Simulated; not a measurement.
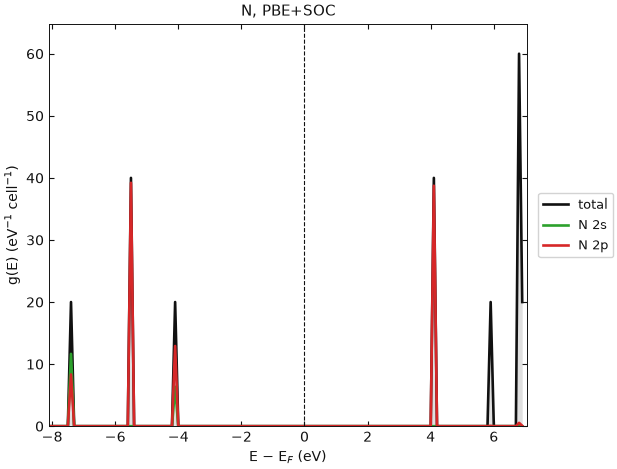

Describe the figure.

Density of states of N (molecule), 2 atoms in the cell, molecule type. Method: DFT PBE, spin-orbit coupling, plane waves, PAW, one k point, Γ, 420 eV cutoff. Energies are counted from the Fermi level. The partial curves are projected on Löwdin-orthogonalised atomic shells; they sum to less than the total at higher energies, where shells without a projector contribute.

There is a gap; over the k points computed it is 8.23 eV. By projected weight, the top eV of the valence band is N 2p (65 %) and N 2s (35 %).

Timing: a run of the calculation behind this (2 atoms in its input, 2 SCF iterations) needed 14 s of wall time on 4 threads (processor not recorded). The program was a development build.
